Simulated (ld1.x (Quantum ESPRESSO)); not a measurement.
# Pseudopotential generation for selenium: PAW, PBEsol

Aim: build the potential from the settings below, then test how well it stands in for the atom: other configurations, scattering, ghost states and the plane-wave cutoff that it needs.

Method: ld1.x (Quantum ESPRESSO) 7.5, PBEsol, scalar-relativistic.

### 1 The atom and the settings

The settings as typed:

- element: selenium (Se, Z = 34)
- type: PAW
- frozen core: [Ne]
- valence charge: 24
- reference configuration: 3s2 3p6 3d10 4s2 4p4
- partial waves: 3s (bound): rcut 0.80, rcutus 0.90 bohr; 4s (bound): rcut 0.80, rcutus 0.90 bohr; 3p (bound): rcut 1.05, rcutus 1.15 bohr; 4p (bound): rcut 1.05, rcutus 1.15 bohr; 3d (bound): rcut 0.95, rcutus 1.35 bohr; 3d channel at -0.6 Ry: rcut 0.95, rcutus 1.35 bohr
- local potential: all-electron potential smoothed inside 0.95 bohr (lloc = -1)
- core correction: Bessel-smoothed model core inside 0.80 bohr
- augmentation charge: GAUSS, radius 0.85 bohr

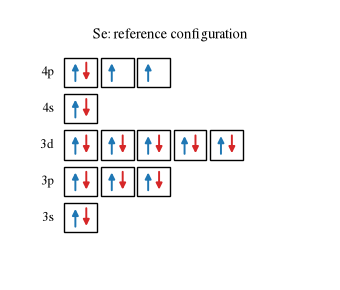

The outer shells as boxes. The arrows follow Hund's rule for the drawing; the calculation itself is spin-unpolarised.

An earlier all-electron run gives the scale for the radii.

All-electron outer shells of the reference configuration (PBEsol, scalar-relativistic, ld1.x):

| shell | level (eV) | outermost node (bohr) | outermost maximum (bohr) |
| --- | --- | --- | --- |
| 2s | -1605.96 | 0.06 | 0.17 |
| 2p | -1412.93 | – | 0.13 |
| 3s | -213.09 | 0.24 | 0.50 |
| 3p | -152.76 | 0.21 | 0.50 |
| 3d | -53.12 | – | 0.45 |
| 4s | -17.29 | 0.70 | 1.51 |
| 4p | -6.51 | 0.74 | 1.80 |

### 2 Generating the potential

Contents of Se.in:

```
 &input
   title='Se', zed=34., rel=1, dft='PBESOL', iswitch=3,
   config='[Ar] 3d10 4s2 4p4',
   nld=3, rlderiv=1.50, eminld=-18.0, emaxld=5.0, deld=0.04
 /
 &inputp
   pseudotype=3, lpaw=.true., tm=.true., lloc=-1, rcloc=0.95,
   nlcc=.true., new_core_ps=.true., rcore=0.80,
   which_augfun='GAUSS', rmatch_augfun=0.85,
   file_pseudopw='Se.UPF', file_wfcaegen='ae.wfc', file_wfcncgen='nc.wfc', file_beta='beta', file_chi='chi', file_wfcusgen='us.wfc'
 /
6
3S  1  0   2.00   0.00  0.80  0.90  0.0
4S  2  0   2.00   0.00  0.80  0.90  0.0
3P  2  1   6.00   0.00  1.05  1.15  0.0
4P  3  1   4.00   0.00  1.05  1.15  0.0
3D  3  2  10.00   0.00  0.95  1.35  0.0
3D  3  2   0.00  -0.60  0.95  1.35  0.0
 &test
   configts(1)='3s2 3p6 3d10 4s2 4p4'
 /
```

Run with:

```console
$ ld1.x < Se.in > Se.out
```

What the program wrote to Se.out (without the banner and most projector matrices):

```text
     Program LD1 v.7.5
     --------------------------- All-electron run ----------------------------

     Se
     scalar relativistic calculation

     atomic number is 34.00
     dft =PBESOL   lsd =0 sic =0 latt =0  beta=0.20 tr2=1.0E-14
     Exchange-correlation= PBESOL
                           (   1   4  10   8   0   0   0)
     mesh =1211 r(mesh) =  99.34906 a.u. xmin = -7.00 dx = 0.01250
     1 Ry =  13.60569312 eV, c = 137.03599908

     n l     nl                  e(Ry)          e(Ha)          e(eV)
     1 0     1S 1( 2.00)      -918.3905      -459.1953    -12495.3394
     2 0     2S 1( 2.00)      -118.0358       -59.0179     -1605.9587
     2 1     2P 1( 6.00)      -103.8487       -51.9243     -1412.9329
     3 0     3S 1( 2.00)       -15.6618        -7.8309      -213.0903
     3 1     3P 1( 6.00)       -11.2273        -5.6137      -152.7552
     3 2     3D 1(10.00)        -3.9042        -1.9521       -53.1197
     4 0     4S 1( 2.00)        -1.2709        -0.6355       -17.2916
     4 1     4P 1( 4.00)        -0.4785        -0.2392        -6.5101

     final scf error:  7.0E-15 reached in  37 iterations

     Etot =   -4856.606378 Ry,   -2428.303189 Ha,  -66077.495998 eV

     Ekin =    4955.356302 Ry,    2477.678151 Ha,   67421.057163 eV
     Encl =  -11711.959396 Ry,   -5855.979698 Ha, -159349.325415 eV
     Eh   =    2072.227662 Ry,    1036.113831 Ha,   28194.093646 eV
     Exc  =    -172.230946 Ry,     -86.115473 Ha,   -2343.321391 eV

     normalization and overlap integrals

     s(1S/1S) =  1.000000  <r> =   0.0441  <r2> =    0.0026  r(max) =   0.0287
     s(2S/2S) =  1.000000  <r> =   0.1961  <r2> =    0.0453  r(max) =   0.1651
     s(2P/2P) =  1.000000  <r> =   0.1712  <r2> =    0.0359  r(max) =   0.1318
     s(3S/3S) =  1.000000  <r> =   0.5745  <r2> =    0.3801  r(max) =   0.5021
     s(3P/3P) =  1.000000  <r> =   0.5899  <r2> =    0.4084  r(max) =   0.5021
     s(3D/3D) =  1.000000  <r> =   0.6308  <r2> =    0.4982  r(max) =   0.4544
     s(4S/4S) =  1.000000  <r> =   1.7946  <r2> =    3.7050  r(max) =   1.5085
     s(4P/4P) =  1.000000  <r> =   2.2971  <r2> =    6.2421  r(max) =   1.7970

     ------------------------ End of All-electron run ------------------------

     --------------------- Generating PAW atomic setup --------------------

      Generating local potential from pseudized AE potential:
      Matching radius rcloc =   0.9500

      Local pseudo, rcloc= 0.950 Estimated cut-off energy=    27.23 Ry

      Computing core charge for nlcc:

       r > 0.81 : true rho core
      Core charge pseudized with two Bessel functions
      Integrated core pseudo-charge :   0.02
      Wfc-us  3S rcutus= 0.904  Estimated cut-off energy=    65.75 Ry
      Wfc-us  4S rcutus= 0.904  Estimated cut-off energy=   133.21 Ry
      Wfc-us  3P rcutus= 1.160  Estimated cut-off energy=    64.77 Ry
      Wfc-us  4P rcutus= 1.160  Estimated cut-off energy=    49.63 Ry
      Wfc-us  3D rcutus= 1.348  Estimated cut-off energy=    66.78 Ry
      Wfc-us  3D rcutus= 1.348  Estimated cut-off energy=   119.14 Ry

     Required augmentation: GAUSS   radius:    0.850000
     Message from routine us2paw:
     GAUSS augmentation functions are ususally harder than BESSEL; use BESSEL instead unless you have discontinuity in local potential

     Estimated PAW energy = -852.988300 Ryd

     The PAW screened D coefficients
    11.45856     6.04096     0.00000     0.00000     0.00000     0.00000
     6.04096     2.34893     0.00000     0.00000     0.00000     0.00000
     0.00000     0.00000    -7.79352    -1.31628     0.00000     0.00000
     0.00000     0.00000    -1.31628     0.15394     0.00000     0.00000
     0.00000     0.00000     0.00000     0.00000    -4.29440    -1.87851
     0.00000     0.00000     0.00000     0.00000    -1.87851   -12.74833

     The PAW descreened D coefficients (US)
     3.91425     0.83105     0.00000     0.00000     0.00000     0.00000
     0.83105    -0.43514     0.00000     0.00000     0.00000     0.00000
     0.00000     0.00000    12.37299     4.35462     0.00000     0.00000
     0.00000     0.00000     4.35462     1.03347     0.00000     0.00000
     0.00000     0.00000     0.00000     0.00000    24.41700    -5.06504
     0.00000     0.00000     0.00000     0.00000    -5.06504   -50.40710

     ------------------- End of pseudopotential generation -------------------

     [... the all-electron block is printed once more ...]


     Computing logarithmic derivative in   1.49917
     Computing logarithmic derivative in   1.49917
     Computing the partial wave expansion
     R is outside the sphere for l=    0 j= 0.00
     R is outside the sphere for l=    0 j= 0.00
     R is outside the sphere for l=    1 j= 0.00
     R is outside the sphere for l=    1 j= 0.00
     R is outside the sphere for l=    2 j= 0.00
     R is outside the sphere for l=    2 j= 0.00

     ---------------------- Testing the pseudopotential ----------------------

     Se
     scalar relativistic calculation

     atomic number is 34.00   valence charge is 24.00
     dft = SLA  PW   PSX  PSC   lsd =0 sic =0 latt =0  beta=0.20 tr2=1.0E-14
     mesh =1211 r(mesh) =  99.34906 xmin = -7.00 dx = 0.01250

     n l     nl             e AE (Ry)        e PS (Ry)    De AE-PS (Ry)
     1 0     3S   1( 2.00)      -15.66185      -15.66143       -0.00042
     2 1     3P   1( 6.00)      -11.22730      -11.22691       -0.00040
     3 2     3D   1(10.00)       -3.90422       -3.90388       -0.00034
     2 0     4S   1( 2.00)       -1.27091       -1.27084       -0.00008
     3 1     4P   1( 4.00)       -0.47848       -0.47845       -0.00004

     eps = 3.0E-15  iter = 11

     Etot =   -4856.606378 Ry,   -2428.303189 Ha,  -66077.495998 eV
     Etotps =  -852.988118 Ry,    -426.494059 Ha,  -11605.494575 eV

     Ekin =     815.906487 Ry,     407.953243 Ha,   11100.973275 eV
     Encl =   -2117.572507 Ry,   -1058.786254 Ha,  -28811.041698 eV
     Ehrt =     620.910312 Ry,     310.455156 Ha,    8447.915157 eV
     Ecxc =    -172.232409 Ry,     -86.116205 Ha,   -2343.341309 eV
     (Ecc =      -0.010398 Ry,      -0.005199 Ha,      -0.141478 eV)

     ---------------------- End of pseudopotential test ----------------------
```

It took 2.1 s on 1 thread of Neoverse-V2, shared host. (Generation and the later configuration tests together.)

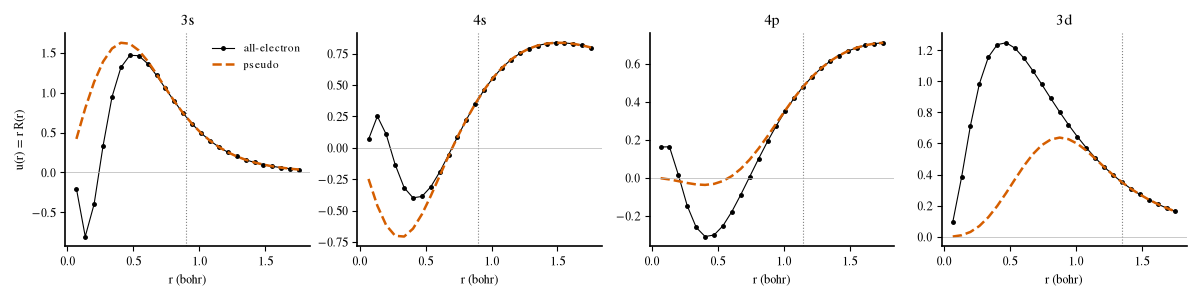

All-electron and pseudo partial waves (3s, 4s, 4p, 3d), with the matching radii dotted. The curves join 26 sampled radii, too few to resolve the innermost nodes.

### 3 Testing the new file in other configurations

Contents of Se.test.in:

```
 &input
   title='Se', zed=34., rel=1, dft='PBESOL', iswitch=2,
   config='[Ar] 3d10 4s2 4p4'
 /
 &test
   file_pseudo='Se.UPF', nconf=8,
   configts(1)='3s2 3p6 3d10 4s2 4p4',
   configts(2)='3s2 3p6 3d10 4s2 4p3',
   configts(3)='3s2 3p6 3d10 4s2 4p2',
   configts(4)='3s2 3p6 3d10 4s2 4p1',
   configts(5)='3s2 3p5 3d10 4s2 4p4',
   configts(6)='3s2 3p6 3d9 4s2 4p4',
   configts(7)='3s2 3p6 3d10 4s2 4p3.5',
   configts(8)='3s2 3p6 3d10 4s2 4p4.3'
 /
```

Run with:

```console
$ ld1.x < Se.test.in > Se.test.out
```

Se.test.out, the pseudopotential blocks, each with the warnings that came before it:

```text
     ---------------------- Testing the pseudopotential ----------------------

     Se
     scalar relativistic calculation

     atomic number is 34.00   valence charge is 24.00
     dft =SLA  PW   PSX  PSC   lsd =0 sic =0 latt =0  beta=0.20 tr2=1.0E-14
     mesh =1211 r(mesh) =  99.34906 xmin = -7.00 dx = 0.01250

     n l     nl             e AE (Ry)        e PS (Ry)    De AE-PS (Ry)
     1 0     3S   1( 2.00)      -15.66185      -15.66143       -0.00042
     2 1     3P   1( 6.00)      -11.22730      -11.22691       -0.00040
     3 2     3D   1(10.00)       -3.90422       -3.90388       -0.00034
     2 0     4S   1( 2.00)       -1.27091       -1.27084       -0.00008
     3 1     4P   1( 4.00)       -0.47848       -0.47845       -0.00004

     eps = 3.0E-15  iter = 17

     Etot =   -4856.606378 Ry,   -2428.303189 Ha,  -66077.495998 eV
     Etotps =  -852.988115 Ry,    -426.494057 Ha,  -11605.494525 eV

     Ekin =     815.906496 Ry,     407.953248 Ha,   11100.973396 eV
     Encl =   -2117.572513 Ry,   -1058.786256 Ha,  -28811.041777 eV
     Ehrt =     620.910312 Ry,     310.455156 Ha,    8447.915168 eV
     Ecxc =    -172.232410 Ry,     -86.116205 Ha,   -2343.341313 eV
     (Ecc =      -0.010398 Ry,      -0.005199 Ha,      -0.141478 eV)

     ---------------------- End of pseudopotential test ----------------------

     ---------------------- Testing the pseudopotential ----------------------

     Se
     [...]
     n l     nl             e AE (Ry)        e PS (Ry)    De AE-PS (Ry)
     1 0     3S   1( 2.00)      -16.43437      -16.43349       -0.00088
     2 1     3P   1( 6.00)      -11.99967      -11.99882       -0.00086
     3 2     3D   1(10.00)       -4.67523       -4.67445       -0.00078
     2 0     4S   1( 2.00)       -1.97535       -1.97514       -0.00021
     3 1     4P   1( 3.00)       -1.13318       -1.13305       -0.00013

     eps = 9.7E-15  iter = 14

     Etot =   -4855.808946 Ry,   -2427.904473 Ha,  -66066.646386 eV
     Etotps =  -852.190621 Ry,    -426.095310 Ha,  -11594.644069 eV
     dEtot_ae =       0.797432 Ry
     dEtot_ps =       0.797494 Ry,   Delta E=      -0.000062 Ry

     [...]
     ---------------------- End of pseudopotential test ----------------------

     ---------------------- Testing the pseudopotential ----------------------

     Se
     [...]
     n l     nl             e AE (Ry)        e PS (Ry)    De AE-PS (Ry)
     1 0     3S   1( 2.00)      -17.33509      -17.33382       -0.00127
     2 1     3P   1( 6.00)      -12.90001      -12.89877       -0.00125
     3 2     3D   1(10.00)       -5.57281       -5.57162       -0.00119
     2 0     4S   1( 2.00)       -2.76859       -2.76820       -0.00038
     3 1     4P   1( 2.00)       -1.87353       -1.87331       -0.00022

     eps = 6.2E-15  iter = 22

     Etot =   -4854.311980 Ry,   -2427.155990 Ha,  -66046.279128 eV
     Etotps =  -850.693614 Ry,    -425.346807 Ha,  -11574.276249 eV
     dEtot_ae =       2.294398 Ry
     dEtot_ps =       2.294501 Ry,   Delta E=      -0.000103 Ry

     [...]
     ---------------------- End of pseudopotential test ----------------------

     ---------------------- Testing the pseudopotential ----------------------

     Se
     [...]
     n l     nl             e AE (Ry)        e PS (Ry)    De AE-PS (Ry)
     1 0     3S   1( 2.00)      -18.34214      -18.34108       -0.00106
     2 1     3P   1( 6.00)      -13.90639      -13.90536       -0.00103
     3 2     3D   1(10.00)       -6.57481       -6.57376       -0.00106
     2 0     4S   1( 2.00)       -3.62854       -3.62805       -0.00049
     3 1     4P   1( 1.00)       -2.67908       -2.67898       -0.00010

     eps = 4.4E-15  iter = 18

     Etot =   -4852.040763 Ry,   -2426.020381 Ha,  -66015.377641 eV
     Etotps =  -848.422249 Ry,    -424.211124 Ha,  -11543.372757 eV
     dEtot_ae =       4.565615 Ry
     dEtot_ps =       4.565866 Ry,   Delta E=      -0.000251 Ry

     [...]
     ---------------------- End of pseudopotential test ----------------------

     BEWARE! Errors in PS-KS equations
     Warning: n=1, l=0 expected 0 nodes, found 1
     Warning: n=2, l=0 expected 1 nodes, found 2
     Warning: n=2, l=1 expected 0 nodes, found 1
     ---------------------- Testing the pseudopotential ----------------------

     Se
     [...]
     n l     nl             e AE (Ry)        e PS (Ry)    De AE-PS (Ry)
     1 0     3S   1( 2.00)      -17.39525      -22.91891        5.52366  !
     2 1     3P   1( 5.00)      -12.94500      -13.17458        0.22957  !
     3 2     3D   1(10.00)       -5.57970       -5.57970        0.00000
     2 0     4S   1( 2.00)       -2.18074       -2.20519        0.02445  !
     3 1     4P   1( 4.00)       -1.27027       -1.48848        0.21821  !

     eps = 1.6E-23  iter =  6

     Etot =   -4844.543658 Ry,   -2422.271829 Ha,  -65913.374330 eV
     Etotps =  -283.610125 Ry,    -141.805063 Ha,   -3858.712334 eV
     dEtot_ae =      12.062720 Ry
     dEtot_ps =     569.377989 Ry,   Delta E=    -557.315269 Ry

     [...]
     ---------------------- End of pseudopotential test ----------------------

     BEWARE! Errors in PS-KS equations
     ---------------------- Testing the pseudopotential ----------------------

     Se
     [...]
     n l     nl             e AE (Ry)        e PS (Ry)    De AE-PS (Ry)
     1 0     3S   1( 2.00)      -17.36070       -6.85282      -10.50787  !
     2 1     3P   1( 6.00)      -12.90876       -3.93420       -8.97456  !
     3 2     3D   1( 9.00)       -5.56116       -5.56116        0.00000
     2 0     4S   1( 2.00)       -2.17689       -0.65957       -1.51732  !
     3 1     4P   1( 4.00)       -1.26855       -0.39394       -0.87461  !

     eps = 9.2E-18  iter = 12

     Etot =   -4851.896025 Ry,   -2425.948012 Ha,  -66013.408376 eV
     Etotps =  -195.994206 Ry,     -97.997103 Ha,   -2666.637027 eV
     dEtot_ae =       4.710353 Ry
     dEtot_ps =     656.993908 Ry,   Delta E=    -652.283555 Ry

     [...]
     ---------------------- End of pseudopotential test ----------------------

     ---------------------- Testing the pseudopotential ----------------------

     Se
     [...]
     n l     nl             e AE (Ry)        e PS (Ry)    De AE-PS (Ry)
     1 0     3S   1( 2.00)      -16.03013      -16.02949       -0.00064
     2 1     3P   1( 6.00)      -11.59553      -11.59492       -0.00061
     3 2     3D   1(10.00)       -4.27193       -4.27139       -0.00055
     2 0     4S   1( 2.00)       -1.61014       -1.61000       -0.00013
     3 1     4P   1( 3.50)       -0.79343       -0.79335       -0.00008

     eps = 7.1E-15  iter = 16

     Etot =   -4856.289578 Ry,   -2428.144789 Ha,  -66073.185709 eV
     Etotps =  -852.671289 Ry,    -426.335644 Ha,  -11601.183892 eV
     dEtot_ae =       0.316800 Ry
     dEtot_ps =       0.316826 Ry,   Delta E=      -0.000025 Ry

     [...]
     ---------------------- End of pseudopotential test ----------------------

     ---------------------- Testing the pseudopotential ----------------------

     Se
     [...]
     n l     nl             e AE (Ry)        e PS (Ry)    De AE-PS (Ry)
     1 0     3S   1( 2.00)      -15.46074      -15.46043       -0.00031
     2 1     3P   1( 6.00)      -11.02621      -11.02592       -0.00029
     3 2     3D   1(10.00)       -3.70330       -3.70306       -0.00025
     2 0     4S   1( 2.00)       -1.08238       -1.08233       -0.00005
     3 1     4P   1( 4.30)       -0.30363       -0.30361       -0.00002

     eps = 9.9E-15  iter = 13

     Etot =   -4856.723386 Ry,   -2428.361693 Ha,  -66079.087967 eV
     Etotps =  -853.105136 Ry,    -426.552568 Ha,  -11607.086682 eV
     dEtot_ae =      -0.117008 Ry
     dEtot_ps =      -0.117021 Ry,   Delta E=       0.000014 Ry

     [...]
     ---------------------- End of pseudopotential test ----------------------
```

2 tests gave no usable energy difference (3s2 3p5 3d10 4s2 4p4; 3s2 3p6 3d9 4s2 4p4).

The tests as a table, with energies relative to 3s2 3p6 3d10 4s2 4p4.

| valence configuration | charge | ΔE all-electron (eV) | error AE − PS (meV) |
| --- | --- | --- | --- |
| 3s2 3p6 3d10 4s2 4p3 | +1 | 10.850 | -0.8 |
| 3s2 3p6 3d10 4s2 4p2 | +2 | 31.217 | -1.4 |
| 3s2 3p6 3d10 4s2 4p1 | +3 | 62.118 | -3.4 |
| 3s2 3p6 3d10 4s2 4p3.5 | +0.5 | 4.310 | -0.3 |
| 3s2 3p6 3d10 4s2 4p4.3 | -0.3 | -1.592 | +0.2 |

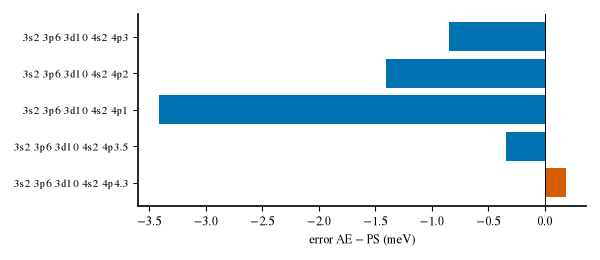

Error of the potential in each test configuration.

### 4 Scattering by logarithmic derivatives

Taken from the files of the generation run. The phase is arctan(r·u′/u) with u = r·R, unwrapped, with energies in Ry. A pole is an energy at which the radial function vanishes at the test radius. The pseudo phase is shifted by a multiple of π to meet the all-electron one at the reference energy. Levels narrower than the energy grid can be missing from the poles. Left out: s, where the overlap operator is not positive , so their phases aren't trusted. The last column is the largest difference on the grid between −1 and +1 Ry.

| channel | radius (bohr) | reference (Ry) | poles AE | poles PS | window around the reference with phases within 0.05 rad (Ry) | largest difference near zero (rad) |
| --- | --- | --- | --- | --- | --- | --- |
| p | 1.50 | -0.48 | -11.11 | -11.11 | the whole range | 0.005 |
| d | 1.50 | -3.90 | -3.60 | -3.60 | below 2.2 | 0.003 |

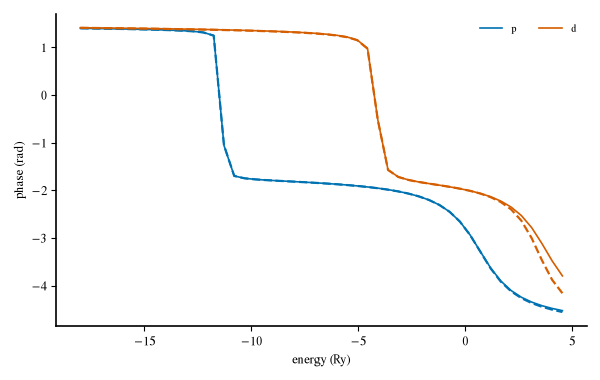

Phases by channel: all-electron solid, pseudo dashed.

### 5 Plane-wave convergence, by spherical Bessel functions

This step uses the generator's waves and projectors in a separate script. Basis: spherical Bessel functions vanishing at 20 bohr, q² up to the cutoff; potential fixed at the reference.

No cutoffs are read. The overlap operator is not positive in s (lowest eigenvalue -0.018), so the test is not defined there. The ghost test is not conclusive.

### 6 What came out

```
                                                quantity                                                  value
                                                 cutoffs                                         not determined
                                            bound ghosts                                         not determined
                            largest test error (AE − PS)  -3.4 meV, for 3s2 3p6 3d10 4s2 4p1 (2 tests unsolved)
largest phase difference near zero energy, channels read                                              0.005 rad
         lowest eigenvalue of the overlap (Bessel basis)                                             -0.018 (s)
```

In words: The overlap operator is not positive definite in s, so a plane-wave run would break down once the basis is large enough. By total energies transferability is very good where solved: the largest error is 3.4 meV on 62.1 eV, for 3s2 3p6 3d10 4s2 4p1. Of the tests 2 gave no usable energy difference, which is a warning in itself. No cutoffs are read. Ghosts could not be judged. Near zero energy the phases of the channels with partial waves that could be evaluated agree within 0.005 rad. These are tests on the free atom; a crystal test is still owed.
